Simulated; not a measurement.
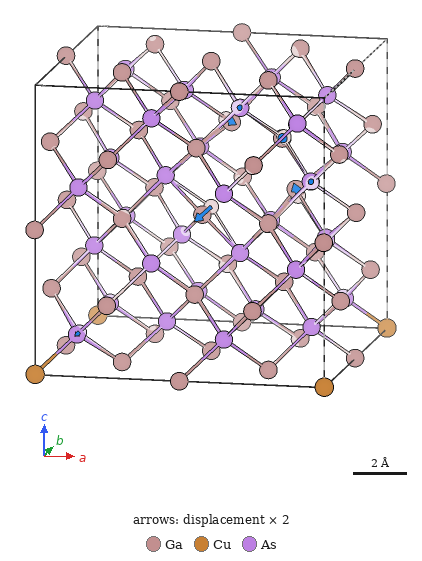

A relaxation of a defect cell of composition Ga$_{31}$CuAs$_{31}$ (cell charge +1). The starting structure is drawn faded, the final one solid; blue arrows show the displacements, magnified 2 times.

The picture is a ball-and-stick view of the cell of the calculation (origin shifted), seen slightly off an axis.

Level of theory: DFT, PBEsol, PAW, plane waves. (plane-wave cutoff 420 eV; k-point mesh 1 × 1 × 1; mesh shifted by (0.25, 0.25, 0.25); no spin polarisation; atoms relaxed in a fixed cell; force threshold 0.03 eV/Å; at most 80 steps)

Q: Which element moves most?

A: Gallium: up to 0.48 Å, against 0.13 Å for arsenic.

Q: What happened in the run?

A: Over 6 geometry steps the energy falls by 0.843 eV per cell of the calculation. The largest force component goes from 0.94 to 0.026 eV/Å. The atom that moves furthest is a Ga atom (0.48 Å along [−1 −1 −1]). Largest moves by element: Ga 0.48 Å, As 0.13 Å, Cu 0.07 Å. The cell doesn't change. Near-neighbour distances that change, for instance: As–Cu 2.504 → 2.358 Å, As–Ga 2.377 → 2.509 Å, As–Ga 2.395 → 2.498 Å, As–Cu 2.459 → 2.357 Å. Bond angles that change, for instance: Ga–As–Ga 110.2° → 97.4°, Ga–As–Ga 109.4° → 97.4°, As–Ga–As 109.4° → 117.8°.

Limits of the set-up: the cell is charged, on a uniform background, and energies carry no finite-size correction.

Cost: the PBEsol relaxation behind this (63 atoms in its input) took 8.7 s of wall time on one NVIDIA GB200 GPU, with 8 threads of Arm Neoverse V2. Launch command: `dft run in.yaml --threads 8 --pin off --max-ram 118750MiB --runs-dir r --events-out ev --progress --plain --backend cuda --devices 0, --max-vram 170GiB`. The host was shared, so the time is rough. The program was a development build.
